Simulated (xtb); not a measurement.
## Geometry relaxation of MoN$_{2}$H$_{4}$O$_{2}$ (part 1 of 3)

The run: geometry relaxation of MoN$_{2}$H$_{4}$O$_{2}$ (MoO2(NH2)2), SMILES [NH2][Mo]([NH2])(=[O])=[O]. Method and program: GFN1-xTB (xtb 6.7.1).

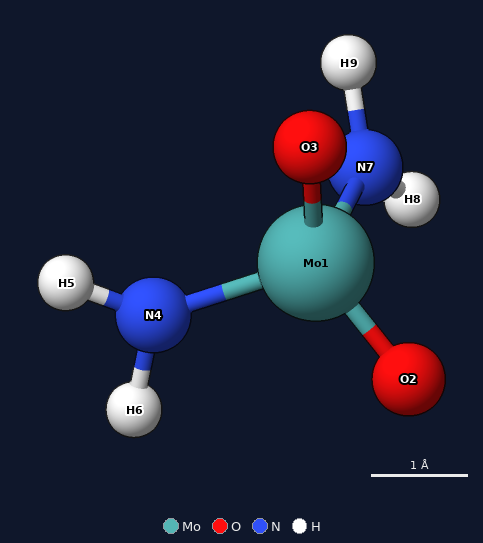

**Figure 1.** The input geometry (ball-and-stick view, seen at a tilt; atoms are numbered from 1 in the order of the input). Sticks mark near contacts.

## The input (start.xyz)
```
9

Mo     0.62040     0.08677     0.43908
O      0.31887    -0.01275     1.97050
O      2.10152    -0.01235    -0.37495
N     -0.28346     1.48703    -0.26706
H     -0.15294     2.08726    -1.07484
H     -1.05417     1.99515     0.30644
N     -0.38649    -1.54385    -0.19530
H     -1.02523    -2.02657     0.28437
H     -0.04051    -2.01351    -1.13944
```

Command:
```bash
xtb start.xyz --gfn 1 --opt vtight -P 1 > xtb.out 2> xtb.err
```

## The program's output
```
* xtb version 6.7.1
   ID    Z sym.   atoms
    1   42 Mo     1
    2    8 O      2, 3
    3    7 N      4, 7
    4    1 H      5, 6, 8, 9

           -------------------------------------------------
          |                Calculation Setup                |
           -------------------------------------------------

          program call               : xtb start.xyz --gfn 1 --opt vtight -P 1
          coordinate file            : start.xyz
          omp threads                :                     1

           -------------------------------------------------
          |                 G F N 1 - x T B                 |
           -------------------------------------------------

      * Hamiltonian:
        H0-scaling (s, p, d)           1.850000    2.250000    2.000000
        zeta-weighting                 0.000000
      * Dispersion:
        s8                             2.400000
        a1                             0.630000
        a2                             5.000000
        s9                             0.000000
      * Repulsion:
        kExp                           1.500000
        rExp                           1.000000
      * Coulomb:
        alpha                          2.000000
        third order                    atomic
        anisotropic                    false
      * Halogen bond correction:
        rad-scale                      1.300000
        damping                        0.440000

          ...................................................
          :                      SETUP                      :
          :.................................................:
          :  # basis functions                  34          :
          :  # atomic orbitals                  33          :
          :  # shells                           19          :
          :  # electrons                        32          :
          :  # halogen bonds                     0          :
          :  max. iterations                   250          :
          :  Hamiltonian                  GFN1-xTB          :
          :  restarted?                      false          :
          :  GBSA solvation                  false          :
          :  PC potential                    false          :
          :  electronic temp.          300.0000000     K    :
          :  accuracy                    1.0000000          :
          :  -> integral cutoff          0.2500000E+02      :
          :  -> integral neglect         0.1000000E-07      :
          :  -> SCF convergence          0.1000000E-05 Eh   :
          :  -> wf. convergence          0.2000000E-04 e    :
          :  Broyden damping             0.4000000          :
          :  net charge                          0          :
          :  unpaired electrons                  0          :
          ...................................................

 iter      E             dE          RMSdq      gap      omega  full diag
   1    -20.2440992 -0.202441E+02  0.793E+00    3.88       0.0  T
   2    -20.2884842 -0.443850E-01  0.453E+00    3.76       1.0  T
   3    -20.2827539  0.573033E-02  0.230E+00    3.82       1.0  T
   4    -20.2986200 -0.158661E-01  0.288E-01    3.83       1.0  T
   5    -20.2997349 -0.111497E-02  0.107E-01    3.81       1.0  T
   6    -20.2998248 -0.898644E-04  0.118E-02    3.81       2.8  T
   7    -20.2998250 -0.176634E-06  0.702E-03    3.81       4.7  T
   8    -20.2998252 -0.216276E-06  0.143E-03    3.81      23.2  T
   9    -20.2998252 -0.857666E-08  0.302E-04    3.81     110.4  T
  10    -20.2998252 -0.148241E-09  0.862E-05    3.81     386.7  T
  11    -20.2998252 -0.414211E-10  0.654E-06    3.81    5099.8  T

   *** convergence criteria satisfied after 11 iterations ***

         #    Occupation            Energy/Eh            Energy/eV
      -------------------------------------------------------------
         1        2.0000           -0.7735971             -21.0506
       ...           ...                  ...                  ...
        10        2.0000           -0.4957133             -13.4890
        11        2.0000           -0.4892179             -13.3123
        12        2.0000           -0.4860201             -13.2253
        13        2.0000           -0.4746071             -12.9147
        14        2.0000           -0.4622780             -12.5792
        15        2.0000           -0.4587164             -12.4823
        16        2.0000           -0.4112025             -11.1894 (HOMO)
        17                         -0.2711296              -7.3778 (LUMO)
        18                         -0.2367486              -6.4423
        19                         -0.2200092              -5.9868
        20                         -0.1988926              -5.4121
        21                         -0.1510040              -4.1090
       ...                                ...                  ...
        33                          0.6478901              17.6300
      -------------------------------------------------------------
                  HL-Gap            0.1400729 Eh            3.8116 eV
             Fermi-level           -0.3411661 Eh           -9.2836 eV

 SCC (total)                   0 d,  0 h,  0 min,  0.022 sec
 SCC setup                      ...        0 min,  0.000 sec (  0.879%)
 Dispersion                     ...        0 min,  0.000 sec (  0.440%)
 classical contributions        ...        0 min,  0.000 sec (  0.155%)
 integral evaluation            ...        0 min,  0.005 sec ( 22.055%)
 iterations                     ...        0 min,  0.007 sec ( 31.888%)
 molecular gradient             ...        0 min,  0.010 sec ( 42.989%)
 printout                       ...        0 min,  0.000 sec (  1.450%)

         :::::::::::::::::::::::::::::::::::::::::::::::::::::
         ::                     SUMMARY                     ::
         :::::::::::::::::::::::::::::::::::::::::::::::::::::
         :: total energy             -20.113196223540 Eh    ::
         :: gradient norm              0.281249785233 Eh/a0 ::
         :: HOMO-LUMO gap              3.811577399848 eV    ::
         ::.................................................::
         :: SCC energy               -20.299825206582 Eh    ::
         :: -> electrostatic           0.264304169917 Eh    ::
         :: repulsion energy           0.189773471518 Eh    ::
         :: dispersion energy         -0.003144488476 Eh    ::
         :: halogen bond corr.         0.000000000000 Eh    ::
         :: add. restraining           0.000000000000 Eh    ::
         :: total charge               0.000000000000 e     ::
         :::::::::::::::::::::::::::::::::::::::::::::::::::::

      -----------------------------------------------------------
     |                   =====================                   |
     |                        A N C O P T                        |
     |                   =====================                   |
     |               Approximate Normal Coordinate               |
     |                Rational Function Optimizer                |
      -----------------------------------------------------------
      -----------------------------------------------------------
     |                   =====================                   |
     |                        A N C O P T                        |
     |                   =====================                   |
     |               Approximate Normal Coordinate               |
     |                Rational Function Optimizer                |
      -----------------------------------------------------------

          ...................................................
          :                      SETUP                      :
          :.................................................:
          :   optimization level         verytight          :
          :   max. optcycles                   200          :
          :   ANC micro-cycles                  20          :
          :   degrees of freedom                21          :
          :.................................................:
          :   RF solver                   davidson          :
          :   write xtbopt.log                true          :
          :   linear?                        false          :
          :   energy convergence         0.1000000E-06 Eh   :
          :   grad. convergence          0.2000000E-03 Eh/α :
          :   maxmium RF displ.          1.0000000          :
          :   Hlow (freq-cutoff)         0.1000000E-01      :
          :   Hmax (freq-cutoff)         5.0000000          :
          :   S6 in model hess.         20.0000000          :
          ...................................................

generating ANC from exact Hessian ...
Using Lindh-Hessian (1995)
 Shifting diagonal of input Hessian by    6.7094163157024201E-003
 Lowest  eigenvalues of input Hessian
    0.000000    0.000000    0.000000    0.000000    0.000000    0.000000
    0.010000    0.014192    0.018113    0.025247    0.036727    0.039807
    0.051640    0.057596    0.077230    0.104028    0.128575    0.210291
 Highest eigenvalues
    0.915038    0.982530    1.166494    1.428500    1.486518    2.107030

........................................................................
.............................. CYCLE    1 ..............................
........................................................................

 iter      E             dE          RMSdq      gap      omega  full diag
   1    -20.2998252 -0.202998E+02  0.105E-06    3.81       0.0  T
   2    -20.2998252 -0.710543E-14  0.647E-07    3.81   51497.7  T
   3    -20.2998252 -0.106581E-13  0.240E-07    3.81  100000.0  T
     SCC iter.                  ...        0 min,  0.002 sec
     gradient                   ...        0 min,  0.008 sec
 * total energy  :   -20.1131962 Eh     change       -0.2309264E-12 Eh
   gradient norm :     0.2812498 Eh/α   predicted     0.0000000E+00 (-100.00%)
   displ. norm   :     0.2275933 α      lambda       -0.5311606E-01
   maximum displ.:     0.1148343 α      in ANC's #14, #20, #21, ...

........................................................................
.............................. CYCLE    2 ..............................
........................................................................

 iter      E             dE          RMSdq      gap      omega  full diag
   1    -20.3087231 -0.203087E+02  0.200E-01    4.15       0.0  T
   2    -20.3088774 -0.154282E-03  0.848E-02    4.13       1.0  T
   3    -20.3089136 -0.361265E-04  0.509E-02    4.13       1.0  T
   4    -20.3089211 -0.753258E-05  0.170E-02    4.13       2.0  T
   5    -20.3089223 -0.122393E-05  0.620E-03    4.13       5.4  T
   6    -20.3089225 -0.170831E-06  0.195E-03    4.13      17.1  T
   7    -20.3089225 -0.169595E-07  0.250E-04    4.13     133.2  T
   8    -20.3089225 -0.200536E-09  0.666E-05    4.13     500.7  T
   9    -20.3089225 -0.154792E-10  0.346E-06    4.13    9645.2  T
     SCC iter.                  ...        0 min,  0.005 sec
     gradient                   ...        0 min,  0.009 sec
 * total energy  :   -20.1465001 Eh     change       -0.3330383E-01 Eh
   gradient norm :     0.0689165 Eh/α   predicted    -0.2793370E-01 ( -16.12%)
   displ. norm   :     0.1565098 α      lambda       -0.7391664E-02
   maximum displ.:     0.1050015 α      in ANC's #14, #3, #20, ...

........................................................................
.............................. CYCLE    3 ..............................
........................................................................

 iter      E             dE          RMSdq      gap      omega  full diag
   1    -20.3208080 -0.203208E+02  0.128E-01    4.37       0.0  T
   2    -20.3208826 -0.745743E-04  0.436E-02    4.33       1.0  T
   3    -20.3208911 -0.845953E-05  0.324E-02    4.34       1.0  T
   4    -20.3208968 -0.571748E-05  0.136E-02    4.34       2.5  T
   5    -20.3208968 -0.713702E-07  0.348E-03    4.33       9.6  T
   6    -20.3208970 -0.143489E-06  0.151E-03    4.33      22.1  T
   7    -20.3208970 -0.514871E-08  0.175E-04    4.33     190.9  T
   8    -20.3208970 -0.113317E-09  0.375E-05    4.33     889.0  T
     SCC iter.                  ...        0 min,  0.005 sec
     gradient                   ...        0 min,  0.009 sec
 * total energy  :   -20.1498817 Eh     change       -0.3381674E-02 Eh
   gradient norm :     0.0128433 Eh/α   predicted    -0.3786363E-02 (  11.97%)
   displ. norm   :     0.0944630 α      lambda       -0.5391198E-03
   maximum displ.:     0.0499488 α      in ANC's #4, #1, #7, ...

........................................................................
.............................. CYCLE    4 ..............................
........................................................................

 iter      E             dE          RMSdq      gap      omega  full diag
   1    -20.3175144 -0.203175E+02  0.257E-02    4.30       0.0  T
   2    -20.3175195 -0.513528E-05  0.192E-02    4.30       1.7  T
   3    -20.3175205 -0.965427E-06  0.929E-03    4.30       3.6  T
   4    -20.3175204  0.543626E-07  0.310E-03    4.30      10.7  T
   5    -20.3175205 -0.877793E-07  0.962E-04    4.30      34.7  T
   6    -20.3175205 -0.210547E-08  0.286E-04    4.30     116.4  T
   7    -20.3175205 -0.840672E-09  0.494E-05    4.30     675.4  T
   8    -20.3175205 -0.758149E-11  0.132E-05    4.30    2533.7  T
     SCC iter.                  ...        0 min,  0.005 sec
     gradient                   ...        0 min,  0.009 sec
 * total energy  :   -20.1502243 Eh     change       -0.3425738E-03 Eh
   gradient norm :     0.0041932 Eh/α   predicted    -0.2719650E-03 ( -20.61%)
   displ. norm   :     0.0722702 α      lambda       -0.1778923E-03
   maximum displ.:     0.0330319 α      in ANC's #4, #2, #7, ...
```

The xtb run behind this (9 atoms in its input) took 0.33 s of wall time on one thread of Intel Xeon at 2.5 GHz (Skylake/Cascade Lake). The host was shared, so the time is rough.
